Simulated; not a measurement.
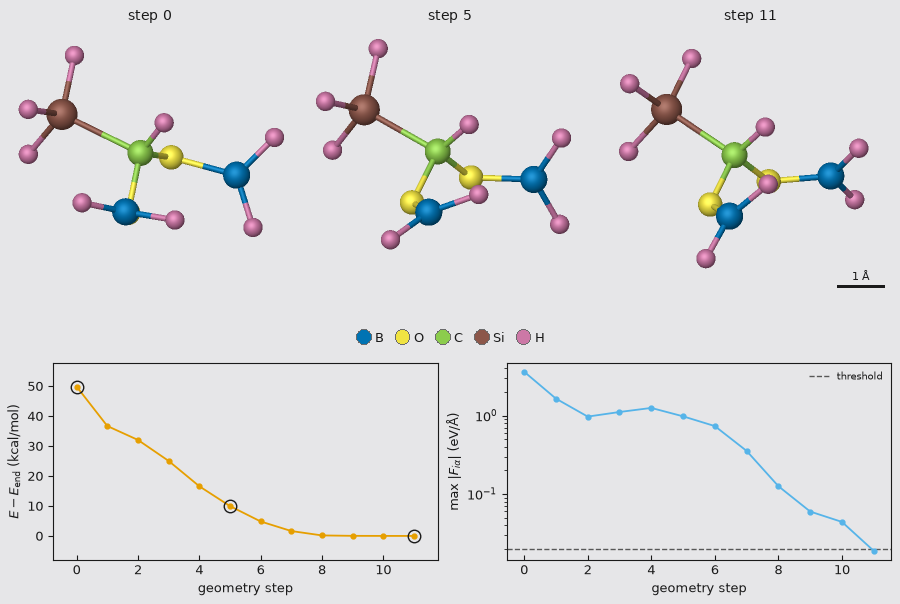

Frames of a relaxation of CH8B2O2Si, marked on the history of the run. The picture is a ball-and-stick view, seen from a free direction.

The run was meant to prepare an end point of a later path (hydrogen shift) calculation, from a guessed geometry; whether the relaxed structure still is that end point isn't judged here.

Level of theory: RKS B3LYP/6-31G* in the program.

The input:
```yaml
crystal:
  periodic: [false, false, false]
  atoms:
    - { symbol: B, position_ang: [-1.4864, -1.293, 0.8212] }
    - { symbol: O, position_ang: [-0.4102, -0.3398, 1.0793] }
    - { symbol: C, position_ang: [0.1433, 0.1144, -0.1469] }
    - { symbol: Si, position_ang: [1.7264, -0.964, -0.538] }
    - { symbol: O, position_ang: [0.6665, 1.4183, 0.0195] }
    - { symbol: B, position_ang: [-0.4678, 2.3852, 0.0669] }
    - { symbol: H, position_ang: [-1.3204, -2.4087, 0.7226] }
    - { symbol: H, position_ang: [-2.5898, -0.799, 0.6877] }
    - { symbol: H, position_ang: [-0.4909, 0.0742, -0.9918] }
    - { symbol: H, position_ang: [2.3024, -0.4848, -1.7371] }
    - { symbol: H, position_ang: [1.1906, -2.3589, -0.7164] }
    - { symbol: H, position_ang: [2.63, -0.9217, 0.5966] }
    - { symbol: H, position_ang: [-1.0278, 2.6732, 1.0809] }
    - { symbol: H, position_ang: [-0.8789, 2.8753, -0.9158] }
basis:
  gaussian: { orbitals: "6-31G*" }
hamiltonian:
  xc: b3lyp
relax:
  f_tol: 0.02
  max_steps: 50
output:
  orbitals: {}
```

Launched with:
```bash
dft run input.yaml --threads 2 --pin off --max-ram 3072MiB --backend cpu --events-out ev --progress --plain --runs-dir out
```

Question: Describe the path.

Answer: The atom that moves furthest after the best rigid fit is H7 (1.33 Å). Largest moves by element: H 1.33 Å, O 0.60 Å, B 0.24 Å, Si 0.21 Å, C 0.19 Å. Near-neighbour distances that change, for instance: O5–B6 1.491 → 1.354 Å, B1–O2 1.461 → 1.354 Å, Si4–H10 1.414 → 1.486 Å, B1–H7 1.132 → 1.194 Å. Bond angles that change, for instance: C3–O5–B6 108.7° → 122.3°, B1–O2–C3 110.1° → 122.3°, O2–C3–H9 116.4° → 109.4°. Among other motions, groups turn about O5–B6 by about 90°, B1–O2 by about 90°, C3–O5 by about 40°. After 11 geometry steps the energy has fallen by 49.8 kcal/mol. The largest force component goes from 3.6 to 0.019 eV/Å. The run took 23 s on 2 threads of AMD EPYC 9R45 96-Core Processor (Zen 5), on a shared host, peak memory 0.28 GiB. From step 0 to 5: H7 moves most (0.85 Å), energy −39.9 kcal/mol. From step 5 to 11: H13 moves most (0.67 Å), energy −9.97 kcal/mol.

```tsv
step	E − E(0), kcal/mol	largest force component, eV/Å
0	0.00	3.6216
1	-13.14	1.6437
2	-17.79	0.9693
3	-24.79	1.1095
4	-33.25	1.2504
5	-39.86	0.9774
6	-44.99	0.7336
7	-48.19	0.3540
8	-49.65	0.1256
9	-49.79	0.0597
10	-49.81	0.0440
11	-49.83	0.0188
```
